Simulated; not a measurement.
Molecular dynamics of CH₁₀BNSi (part 1 of 5)

- system: CH₁₀BNSi
- method: RHF/6-31G*

It belongs to a series of runs on one base structure; here: dynamics from the highest image of the converged band. Figures and captions count atoms from 1; the log counts them from 0 in places.

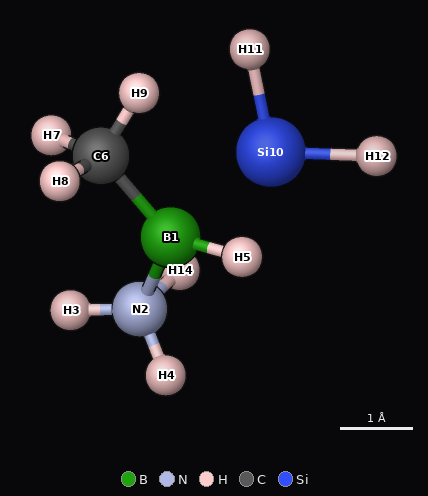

*The structure as given in the input (ball-and-stick view, seen at a tilt; atoms are numbered from 1 in the order of the input).*

Bond lengths as drawn: B–C 1.56 Å, B–H 1.18 Å, B–N 1.54 Å, C–H 1.08 to 1.09 Å, H–N 1.01 to 1.10 Å and H–Si 1.50 Å.

Results in brief

- outcome: finished
- mean temperature over the second half: 1371 K
- trajectory: 200 steps, 100 fs
- ensemble: nve
- temperature in the input: 100.0 K
- time step: 0.5 fs
- potential energy (last step): −11203.5889 eV
- mean-field energy (last step): −11203.5889 eV
- largest force (length of the vector) (last step): 3.979 eV/Å
- hardware: 1 thread of Arm Neoverse V2, 24 GiB of memory available, shared host
- wall time: 5.2 min
- peak memory: 0.15 GiB

Remarks

So short a trajectory is not equilibrated.

Input file
```yaml
crystal:
  periodic: [false, false, false]
  atoms:
    - { symbol: B, position_ang: [-0.111207, 0.276237, 0.189376] }
    - { symbol: "N", position_ang: [-0.135195, 0.236301, 1.724941] }
    - { symbol: H, position_ang: [-1.012207, 0.430323, 2.177851] }
    - { symbol: H, position_ang: [0.624257, 0.690308, 2.203077] }
    - { symbol: H, position_ang: [0.958623, 0.457703, -0.274708] }
    - { symbol: C, position_ang: [-1.459339, 0.297716, -0.598891] }
    - { symbol: H, position_ang: [-2.28521, -0.168651, -0.072991] }
    - { symbol: H, position_ang: [-1.722997, 1.344863, -0.773206] }
    - { symbol: H, position_ang: [-1.360329, -0.169673, -1.571304] }
    - { symbol: Si, position_ang: [0.316104, -2.92359, 0.823942] }
    - { symbol: H, position_ang: [-0.580926, -3.420877, -0.277265] }
    - { symbol: H, position_ang: [1.674419, -3.314163, 0.318962] }
    - { symbol: H, position_ang: [0.074197, -3.94537, 1.899048] }
    - { symbol: H, position_ang: [0.032807, -0.84993, 1.717269] }
basis:
  gaussian: { orbitals: "6-31G*" }
hamiltonian:
  xc: hf
md:
  timestep: 0.5
  n_steps: 200
  ensemble: nve
  temperature: 100.0
  initial_velocities: maxwell_boltzmann
  seed: 5179
```

Launched with:
```bash
dft run input.yaml --threads 1 --pin off --max-ram 2048MiB --backend cpu --events-out ev --progress --plain --runs-dir out
```

Log
```
Engine: dft, aarch64-unknown-linux-gnu
Functional definition: HF
  exchange = exact_x
  correlation = 0
1005 factors; integrals over basis functions are off by at most 4.2e-4 eV
mean field evaluation 1: about -11198.8113 eV, gradient 2.8e1 eV
mean field evaluation 2: about -11198.8688 eV, gradient 2.8e1 eV
mean field evaluation 4: about -11201.3443 eV, gradient 2.9e0 eV
mean field evaluation 8: about -11201.3761 eV, gradient 1.9e-1 eV
mean field -11201.37630808 eV, -411.6429867562 hartree, gradient 2.7e-5 eV, S^2 0.000000; 0 other end points of the search recorded, 0 dependent functions left out
the calculation of the forces begins
reference -11201.37630808 eV, -411.6429867562 hartree; 21, 21 occupied and 63, 63 virtual orbitals, 1005 factors
md step     0: t =     0.00 fs  T =   100.0 K  F+E_penalty+E_count = -11201.37630808 eV  E_kin = 0.155112 eV  conserved = -11201.22119608 eV  (35 SCF iters)
these checks for a lower state are left out or cut short: starts, cluster_reference, orbital_swaps, neighbouring_geometries, increment
1005 factors; integrals over basis functions are off by at most 4.1e-4 eV
mean field evaluation 16: about -11201.3724 eV, gradient 1.8e-3 eV
mean field -11201.37240490 eV, -411.6428433172 hartree, gradient 9.7e-6 eV, S^2 0.000000; 0 other end points of the search recorded, 0 dependent functions left out
the calculation of the forces begins
reference -11201.37240490 eV, -411.6428433172 hartree; 21, 21 occupied and 63, 63 virtual orbitals, 1005 factors
md step     1: t =     0.50 fs  T =    97.5 K  F+E_penalty+E_count = -11201.37240490 eV  E_kin = 0.151265 eV  conserved = -11201.22113999 eV  (26 SCF iters)
[... from here on the SCF iterations and repeated set-up lines of each step are left out, up to the last step ...]
md step     2: t =     1.00 fs  T =    91.1 K  F+E_penalty+E_count = -11201.36233992 eV  E_kin = 0.141347 eV  conserved = -11201.22099299 eV  (25 SCF iters)
md step     3: t =     1.50 fs  T =    82.3 K  F+E_penalty+E_count = -11201.34841319 eV  E_kin = 0.127611 eV  conserved = -11201.22080227 eV  (26 SCF iters)
md step     4: t =     2.00 fs  T =    72.8 K  F+E_penalty+E_count = -11201.33360216 eV  E_kin = 0.112972 eV  conserved = -11201.22063043 eV  (26 SCF iters)
md step     5: t =     2.50 fs  T =    64.5 K  F+E_penalty+E_count = -11201.32059321 eV  E_kin = 0.100065 eV  conserved = -11201.22052864 eV  (26 SCF iters)
md step     6: t =     3.00 fs  T =    58.3 K  F+E_penalty+E_count = -11201.31099127 eV  E_kin = 0.090476 eV  conserved = -11201.22051477 eV  (26 SCF iters)
md step     7: t =     3.50 fs  T =    54.5 K  F+E_penalty+E_count = -11201.30503906 eV  E_kin = 0.084470 eV  conserved = -11201.22056915 eV  (26 SCF iters)
md step     8: t =     4.00 fs  T =    52.4 K  F+E_penalty+E_count = -11201.30191107 eV  E_kin = 0.081262 eV  conserved = -11201.22064921 eV  (26 SCF iters)
md step     9: t =     4.50 fs  T =    51.4 K  F+E_penalty+E_count = -11201.30036411 eV  E_kin = 0.079652 eV  conserved = -11201.22071229 eV  (27 SCF iters)
md step    10: t =     5.00 fs  T =    50.7 K  F+E_penalty+E_count = -11201.29939930 eV  E_kin = 0.078666 eV  conserved = -11201.22073331 eV  (27 SCF iters)
md step    11: t =     5.50 fs  T =    50.3 K  F+E_penalty+E_count = -11201.29865828 eV  E_kin = 0.077947 eV  conserved = -11201.22071107 eV  (26 SCF iters)
md step    12: t =     6.00 fs  T =    50.1 K  F+E_penalty+E_count = -11201.29845065 eV  E_kin = 0.077787 eV  conserved = -11201.22066350 eV  (26 SCF iters)
md step    13: t =     6.50 fs  T =    50.8 K  F+E_penalty+E_count = -11201.29947925 eV  E_kin = 0.078862 eV  conserved = -11201.22061725 eV  (26 SCF iters)
md step    14: t =     7.00 fs  T =    52.8 K  F+E_penalty+E_count = -11201.30242489 eV  E_kin = 0.081829 eV  conserved = -11201.22059635 eV  (27 SCF iters)
md step    15: t =     7.50 fs  T =    56.1 K  F+E_penalty+E_count = -11201.30757002 eV  E_kin = 0.086957 eV  conserved = -11201.22061332 eV  (26 SCF iters)
md step    16: t =     8.00 fs  T =    60.6 K  F+E_penalty+E_count = -11201.31460261 eV  E_kin = 0.093938 eV  conserved = -11201.22066503 eV  (26 SCF iters)
md step    17: t =     8.50 fs  T =    65.7 K  F+E_penalty+E_count = -11201.32266725 eV  E_kin = 0.101933 eV  conserved = -11201.22073395 eV  (26 SCF iters)
md step    18: t =     9.00 fs  T =    70.8 K  F+E_penalty+E_count = -11201.33064113 eV  E_kin = 0.109846 eV  conserved = -11201.22079499 eV  (26 SCF iters)
md step    19: t =     9.50 fs  T =    75.2 K  F+E_penalty+E_count = -11201.33752655 eV  E_kin = 0.116701 eV  conserved = -11201.22082547 eV  (27 SCF iters)
md step    20: t =    10.00 fs  T =    78.6 K  F+E_penalty+E_count = -11201.34280461 eV  E_kin = 0.121991 eV  conserved = -11201.22081392 eV  (26 SCF iters)
md step    21: t =    10.50 fs  T =    81.1 K  F+E_penalty+E_count = -11201.34661522 eV  E_kin = 0.125852 eV  conserved = -11201.22076299 eV  (26 SCF iters)
md step    22: t =    11.00 fs  T =    83.2 K  F+E_penalty+E_count = -11201.34971974 eV  E_kin = 0.129035 eV  conserved = -11201.22068482 eV  (26 SCF iters)
md step    23: t =    11.50 fs  T =    85.6 K  F+E_penalty+E_count = -11201.35331491 eV  E_kin = 0.132722 eV  conserved = -11201.22059256 eV  (27 SCF iters)
md step    24: t =    12.00 fs  T =    89.2 K  F+E_penalty+E_count = -11201.35882923 eV  E_kin = 0.138336 eV  conserved = -11201.22049293 eV  (26 SCF iters)
md step    25: t =    12.50 fs  T =    95.0 K  F+E_penalty+E_count = -11201.36781614 eV  E_kin = 0.147433 eV  conserved = -11201.22038327 eV  (33 SCF iters)
md step    26: t =    13.00 fs  T =   104.3 K  F+E_penalty+E_count = -11201.38199385 eV  E_kin = 0.161742 eV  conserved = -11201.22025192 eV  (35 SCF iters)
md step    27: t =    13.50 fs  T =   118.2 K  F+E_penalty+E_count = -11201.40343177 eV  E_kin = 0.183353 eV  conserved = -11201.22007924 eV  (32 SCF iters)
md step    28: t =    14.00 fs  T =   138.6 K  F+E_penalty+E_count = -11201.43486639 eV  E_kin = 0.215027 eV  conserved = -11201.21983942 eV  (33 SCF iters)
md step    29: t =    14.50 fs  T =   168.0 K  F+E_penalty+E_count = -11201.48012017 eV  E_kin = 0.260616 eV  conserved = -11201.21950452 eV  (33 SCF iters)
md step    30: t =    15.00 fs  T =   209.9 K  F+E_penalty+E_count = -11201.54456847 eV  E_kin = 0.325516 eV  conserved = -11201.21905281 eV  (32 SCF iters)
md step    31: t =    15.50 fs  T =   268.9 K  F+E_penalty+E_count = -11201.63553536 eV  E_kin = 0.417050 eV  conserved = -11201.21848507 eV  (32 SCF iters)
md step    32: t =    16.00 fs  T =   351.1 K  F+E_penalty+E_count = -11201.76237983 eV  E_kin = 0.544526 eV  conserved = -11201.21785423 eV  (32 SCF iters)
md step    33: t =    16.50 fs  T =   463.2 K  F+E_penalty+E_count = -11201.93584323 eV  E_kin = 0.718533 eV  conserved = -11201.21730989 eV  (32 SCF iters)
md step    34: t =    17.00 fs  T =   611.7 K  F+E_penalty+E_count = -11202.16601289 eV  E_kin = 0.948869 eV  conserved = -11201.21714403 eV  (31 SCF iters)
md step    35: t =    17.50 fs  T =   799.7 K  F+E_penalty+E_count = -11202.45821278 eV  E_kin = 1.240402 eV  conserved = -11201.21781063 eV  (31 SCF iters)
md step    36: t =    18.00 fs  T =  1022.9 K  F+E_penalty+E_count = -11202.80649088 eV  E_kin = 1.586592 eV  conserved = -11201.21989927 eV  (30 SCF iters)
md step    37: t =    18.50 fs  T =  1264.3 K  F+E_penalty+E_count = -11203.18510014 eV  E_kin = 1.961024 eV  conserved = -11201.22407640 eV  (30 SCF iters)
md step    38: t =    19.00 fs  T =  1488.1 K  F+E_penalty+E_count = -11203.53918573 eV  E_kin = 2.308230 eV  conserved = -11201.23095616 eV  (30 SCF iters)
md step    39: t =    19.50 fs  T =  1635.7 K  F+E_penalty+E_count = -11203.77772535 eV  E_kin = 2.537167 eV  conserved = -11201.24055794 eV  (30 SCF iters)
md step    40: t =    20.00 fs  T =  1629.8 K  F+E_penalty+E_count = -11203.77862802 eV  E_kin = 2.528027 eV  conserved = -11201.25060063 eV  (30 SCF iters)
md step    41: t =    20.50 fs  T =  1404.4 K  F+E_penalty+E_count = -11203.43194848 eV  E_kin = 2.178407 eV  conserved = -11201.25354128 eV  (30 SCF iters)
md step    42: t =    21.00 fs  T =   979.4 K  F+E_penalty+E_count = -11202.75686176 eV  E_kin = 1.519165 eV  conserved = -11201.23769677 eV  (30 SCF iters)
md step    43: t =    21.50 fs  T =   544.7 K  F+E_penalty+E_count = -11202.05025255 eV  E_kin = 0.844915 eV  conserved = -11201.20533753 eV  (30 SCF iters)
md step    44: t =    22.00 fs  T =   397.1 K  F+E_penalty+E_count = -11201.80600758 eV  E_kin = 0.615887 eV  conserved = -11201.19012047 eV  (29 SCF iters)
md step    45: t =    22.50 fs  T =   663.1 K  F+E_penalty+E_count = -11202.24141351 eV  E_kin = 1.028591 eV  conserved = -11201.21282291 eV  (30 SCF iters)
md step    46: t =    23.00 fs  T =  1152.1 K  F+E_penalty+E_count = -11203.03017562 eV  E_kin = 1.787085 eV  conserved = -11201.24309104 eV  (29 SCF iters)
md step    47: t =    23.50 fs  T =  1574.7 K  F+E_penalty+E_count = -11203.69625071 eV  E_kin = 2.442584 eV  conserved = -11201.25366664 eV  (28 SCF iters)
md step    48: t =    24.00 fs  T =  1784.2 K  F+E_penalty+E_count = -11204.01573101 eV  E_kin = 2.767442 eV  conserved = -11201.24828947 eV  (29 SCF iters)
md step    49: t =    24.50 fs  T =  1786.9 K  F+E_penalty+E_count = -11204.01023367 eV  E_kin = 2.771728 eV  conserved = -11201.23850590 eV  (32 SCF iters)
md step    50: t =    25.00 fs  T =  1651.4 K  F+E_penalty+E_count = -11203.79180062 eV  E_kin = 2.561549 eV  conserved = -11201.23025155 eV  (29 SCF iters)
md step    51: t =    25.50 fs  T =  1446.0 K  F+E_penalty+E_count = -11203.46767379 eV  E_kin = 2.242910 eV  conserved = -11201.22476428 eV  (30 SCF iters)
md step    52: t =    26.00 fs  T =  1219.7 K  F+E_penalty+E_count = -11203.11332566 eV  E_kin = 1.891826 eV  conserved = -11201.22149992 eV  (29 SCF iters)
md step    53: t =    26.50 fs  T =  1003.0 K  F+E_penalty+E_count = -11202.77540815 eV  E_kin = 1.555765 eV  conserved = -11201.21964309 eV  (30 SCF iters)
md step    54: t =    27.00 fs  T =   814.1 K  F+E_penalty+E_count = -11202.48131903 eV  E_kin = 1.262729 eV  conserved = -11201.21859039 eV  (30 SCF iters)
md step    55: t =    27.50 fs  T =   663.4 K  F+E_penalty+E_count = -11202.24700620 eV  E_kin = 1.029002 eV  conserved = -11201.21800469 eV  (31 SCF iters)
md step    56: t =    28.00 fs  T =   556.9 K  F+E_penalty+E_count = -11202.08149820 eV  E_kin = 0.863763 eV  conserved = -11201.21773542 eV  (30 SCF iters)
md step    57: t =    28.50 fs  T =   497.2 K  F+E_penalty+E_count = -11201.98896433 eV  E_kin = 0.771239 eV  conserved = -11201.21772574 eV  (31 SCF iters)
md step    58: t =    29.00 fs  T =   484.5 K  F+E_penalty+E_count = -11201.96953040 eV  E_kin = 0.751590 eV  conserved = -11201.21794002 eV  (31 SCF iters)
md step    59: t =    29.50 fs  T =   516.7 K  F+E_penalty+E_count = -11202.01983249 eV  E_kin = 0.801504 eV  conserved = -11201.21832876 eV  (31 SCF iters)
md step    60: t =    30.00 fs  T =   589.9 K  F+E_penalty+E_count = -11202.13378876 eV  E_kin = 0.914961 eV  conserved = -11201.21882753 eV  (31 SCF iters)
md step    61: t =    30.50 fs  T =   699.0 K  F+E_penalty+E_count = -11202.30358640 eV  E_kin = 1.084210 eV  conserved = -11201.21937681 eV  (31 SCF iters)
md step    62: t =    31.00 fs  T =   838.5 K  F+E_penalty+E_count = -11202.52058031 eV  E_kin = 1.300630 eV  conserved = -11201.21995018 eV  (30 SCF iters)
md step    63: t =    31.50 fs  T =  1002.6 K  F+E_penalty+E_count = -11202.77569875 eV  E_kin = 1.555118 eV  conserved = -11201.22058054 eV  (30 SCF iters)
md step    64: t =    32.00 fs  T =  1184.7 K  F+E_penalty+E_count = -11203.05897483 eV  E_kin = 1.837586 eV  conserved = -11201.22138853 eV  (30 SCF iters)
md step    65: t =    32.50 fs  T =  1376.6 K  F+E_penalty+E_count = -11203.35785345 eV  E_kin = 2.135247 eV  conserved = -11201.22260614 eV  (30 SCF iters)
md step    66: t =    33.00 fs  T =  1566.2 K  F+E_penalty+E_count = -11203.65401842 eV  E_kin = 2.429434 eV  conserved = -11201.22458427 eV  (30 SCF iters)
md step    67: t =    33.50 fs  T =  1734.9 K  F+E_penalty+E_count = -11203.91881773 eV  E_kin = 2.691089 eV  conserved = -11201.22772894 eV  (30 SCF iters)
md step    68: t =    34.00 fs  T =  1854.3 K  F+E_penalty+E_count = -11204.10849377 eV  E_kin = 2.876241 eV  conserved = -11201.23225238 eV  (30 SCF iters)
md step    69: t =    34.50 fs  T =  1886.2 K  F+E_penalty+E_count = -11204.16325323 eV  E_kin = 2.925709 eV  conserved = -11201.23754467 eV  (30 SCF iters)
md step    70: t =    35.00 fs  T =  1791.3 K  F+E_penalty+E_count = -11204.01956927 eV  E_kin = 2.778470 eV  conserved = -11201.24109905 eV  (30 SCF iters)
md step    71: t =    35.50 fs  T =  1555.0 K  F+E_penalty+E_count = -11203.64997251 eV  E_kin = 2.411963 eV  conserved = -11201.23800932 eV  (33 SCF iters)
md step    72: t =    36.00 fs  T =  1229.4 K  F+E_penalty+E_count = -11203.13159782 eV  E_kin = 1.907015 eV  conserved = -11201.22458304 eV  (30 SCF iters)
md step    73: t =    36.50 fs  T =   952.4 K  F+E_penalty+E_count = -11202.68464381 eV  E_kin = 1.477290 eV  conserved = -11201.20735424 eV  (30 SCF iters)
md step    74: t =    37.00 fs  T =   878.2 K  F+E_penalty+E_count = -11202.56499877 eV  E_kin = 1.362256 eV  conserved = -11201.20274280 eV  (31 SCF iters)
md step    75: t =    37.50 fs  T =  1046.8 K  F+E_penalty+E_count = -11202.83932949 eV  E_kin = 1.623663 eV  conserved = -11201.21566602 eV  (31 SCF iters)
md step    76: t =    38.00 fs  T =  1346.3 K  F+E_penalty+E_count = -11203.32007743 eV  E_kin = 2.088225 eV  conserved = -11201.23185217 eV  (31 SCF iters)
md step    77: t =    38.50 fs  T =  1621.9 K  F+E_penalty+E_count = -11203.75488861 eV  E_kin = 2.515722 eV  conserved = -11201.23916614 eV  (30 SCF iters)
md step    78: t =    39.00 fs  T =  1784.0 K  F+E_penalty+E_count = -11204.00512776 eV  E_kin = 2.767229 eV  conserved = -11201.23789853 eV  (30 SCF iters)
md step    79: t =    39.50 fs  T =  1822.3 K  F+E_penalty+E_count = -11204.05971066 eV  E_kin = 2.826616 eV  conserved = -11201.23309419 eV  (30 SCF iters)
md step    80: t =    40.00 fs  T =  1767.5 K  F+E_penalty+E_count = -11203.96980592 eV  E_kin = 2.741531 eV  conserved = -11201.22827539 eV  (30 SCF iters)
md step    81: t =    40.50 fs  T =  1657.7 K  F+E_penalty+E_count = -11203.79599158 eV  E_kin = 2.571316 eV  conserved = -11201.22467544 eV  (30 SCF iters)
md step    82: t =    41.00 fs  T =  1524.0 K  F+E_penalty+E_count = -11203.58624075 eV  E_kin = 2.363856 eV  conserved = -11201.22238470 eV  (31 SCF iters)
md step    83: t =    41.50 fs  T =  1386.8 K  F+E_penalty+E_count = -11203.37221923 eV  E_kin = 2.151164 eV  conserved = -11201.22105551 eV  (31 SCF iters)
md step    84: t =    42.00 fs  T =  1258.6 K  F+E_penalty+E_count = -11203.17262001 eV  E_kin = 1.952267 eV  conserved = -11201.22035349 eV  (31 SCF iters)
md step    85: t =    42.50 fs  T =  1145.9 K  F+E_penalty+E_count = -11202.99745469 eV  E_kin = 1.777436 eV  conserved = -11201.22001865 eV  (31 SCF iters)
md step    86: t =    43.00 fs  T =  1051.9 K  F+E_penalty+E_count = -11202.85154157 eV  E_kin = 1.631658 eV  conserved = -11201.21988334 eV  (31 SCF iters)
md step    87: t =    43.50 fs  T =   978.0 K  F+E_penalty+E_count = -11202.73682813 eV  E_kin = 1.516980 eV  conserved = -11201.21984793 eV  (31 SCF iters)
md step    88: t =    44.00 fs  T =   924.5 K  F+E_penalty+E_count = -11202.65379961 eV  E_kin = 1.433943 eV  conserved = -11201.21985671 eV  (31 SCF iters)
md step    89: t =    44.50 fs  T =   891.2 K  F+E_penalty+E_count = -11202.60228025 eV  E_kin = 1.382400 eV  conserved = -11201.21988010 eV  (31 SCF iters)
md step    90: t =    45.00 fs  T =   878.1 K  F+E_penalty+E_count = -11202.58187384 eV  E_kin = 1.361973 eV  conserved = -11201.21990068 eV  (31 SCF iters)
md step    91: t =    45.50 fs  T =   884.7 K  F+E_penalty+E_count = -11202.59222829 eV  E_kin = 1.372323 eV  conserved = -11201.21990569 eV  (31 SCF iters)
md step    92: t =    46.00 fs  T =   911.2 K  F+E_penalty+E_count = -11202.63324133 eV  E_kin = 1.413357 eV  conserved = -11201.21988404 eV  (30 SCF iters)
md step    93: t =    46.50 fs  T =   957.6 K  F+E_penalty+E_count = -11202.70524176 eV  E_kin = 1.485410 eV  conserved = -11201.21983225 eV  (33 SCF iters)
md step    94: t =    47.00 fs  T =  1024.6 K  F+E_penalty+E_count = -11202.80904481 eV  E_kin = 1.589290 eV  conserved = -11201.21975526 eV  (30 SCF iters)
md step    95: t =    47.50 fs  T =  1112.8 K  F+E_penalty+E_count = -11202.94575959 eV  E_kin = 1.726032 eV  conserved = -11201.21972759 eV  (30 SCF iters)
md step    96: t =    48.00 fs  T =  1222.4 K  F+E_penalty+E_count = -11203.11595608 eV  E_kin = 1.896116 eV  conserved = -11201.21984020 eV  (30 SCF iters)
md step    97: t =    48.50 fs  T =  1352.5 K  F+E_penalty+E_count = -11203.31821995 eV  E_kin = 2.097960 eV  conserved = -11201.22026001 eV  (30 SCF iters)
md step    98: t =    49.00 fs  T =  1499.2 K  F+E_penalty+E_count = -11203.54674629 eV  E_kin = 2.325509 eV  conserved = -11201.22123684 eV  (30 SCF iters)
md step    99: t =    49.50 fs  T =  1653.5 K  F+E_penalty+E_count = -11203.78786584 eV  E_kin = 2.564750 eV  conserved = -11201.22311552 eV  (30 SCF iters)
md step   100: t =    50.00 fs  T =  1798.2 K  F+E_penalty+E_count = -11204.01549429 eV  E_kin = 2.789199 eV  conserved = -11201.22629538 eV  (29 SCF iters)
md step   101: t =    50.50 fs  T =  1905.3 K  F+E_penalty+E_count = -11204.18639205 eV  E_kin = 2.955378 eV  conserved = -11201.23101392 eV  (29 SCF iters)
md step   102: t =    51.00 fs  T =  1935.4 K  F+E_penalty+E_count = -11204.23880679 eV  E_kin = 3.002006 eV  conserved = -11201.23680117 eV  (29 SCF iters)
md step   103: t =    51.50 fs  T =  1845.2 K  F+E_penalty+E_count = -11204.10338489 eV  E_kin = 2.862096 eV  conserved = -11201.24128848 eV  (29 SCF iters)
md step   104: t =    52.00 fs  T =  1613.4 K  F+E_penalty+E_count = -11203.74199320 eV  E_kin = 2.502592 eV  conserved = -11201.23940155 eV  (30 SCF iters)
md step   105: t =    52.50 fs  T =  1285.6 K  F+E_penalty+E_count = -11203.22051316 eV  E_kin = 1.994109 eV  conserved = -11201.22640443 eV  (29 SCF iters)
md step   106: t =    53.00 fs  T =  1002.1 K  F+E_penalty+E_count = -11202.76206904 eV  E_kin = 1.554389 eV  conserved = -11201.20767966 eV  (29 SCF iters)
md step   107: t =    53.50 fs  T =   934.4 K  F+E_penalty+E_count = -11202.65044823 eV  E_kin = 1.449298 eV  conserved = -11201.20115053 eV  (30 SCF iters)
```
